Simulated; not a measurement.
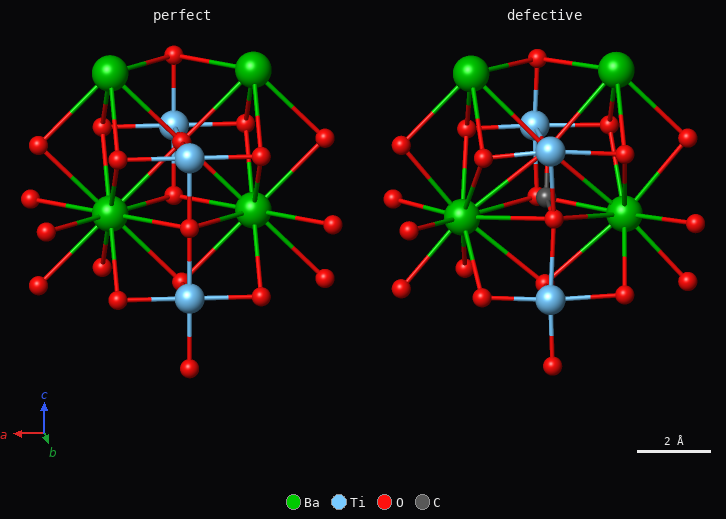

Left: perfect BaTiO3. Right: the same region with one point defect, after relaxing the atoms in a supercell of 40 sites. Style: ball-and-stick. Shown: the atoms within 4.6 Å of one point, in a slice 5.0 Å thick across the line of sight, from a free direction.

Method: DFT, PBEsol, PAW, plane waves. Settings: plane-wave cutoff 420 eV; k-point mesh 1 × 1 × 1; mesh shifted by (0.25, 0.25, 0.25); collinear spin. Fermi-Dirac smearing of 0.01 eV. A uniform background neutralises the charged cell. The axes drawn are those of the host's conventional cell.

### What kind of defect was made?

An extra carbon atom is put between the host's atoms (an interstitial).

The charge state of the cell is +1.

### How does the lattice respond?

The C atom starts with 4 O at 1.98 to 1.99 Å, 2 Ba at 1.98 to 1.99 Å around its place and ends with 2 O at 1.32 to 1.33 Å. Of the host's atoms, a titanium atom moves furthest from its site, by 0.38 Å. The C atom itself moves 0.73 Å from where it was put. The cell's net moment is 1.00 μB.

Limits of the set-up: the periodic images lie only 7.9 Å apart, so the values are limited by the cell's size; the cell is charged, on a uniform background, and energies carry no finite-size correction.

A run of the PBEsol relaxation behind this (41 atoms in its input) took 2.6 min (wall time) on 7 threads of Arm Neoverse V2. Command: `dft run in.yaml --threads 7 --pin off --max-ram 13300MiB --runs-dir r --events-out ev --progress --plain`. The machine was shared with other jobs. The program was a development build.
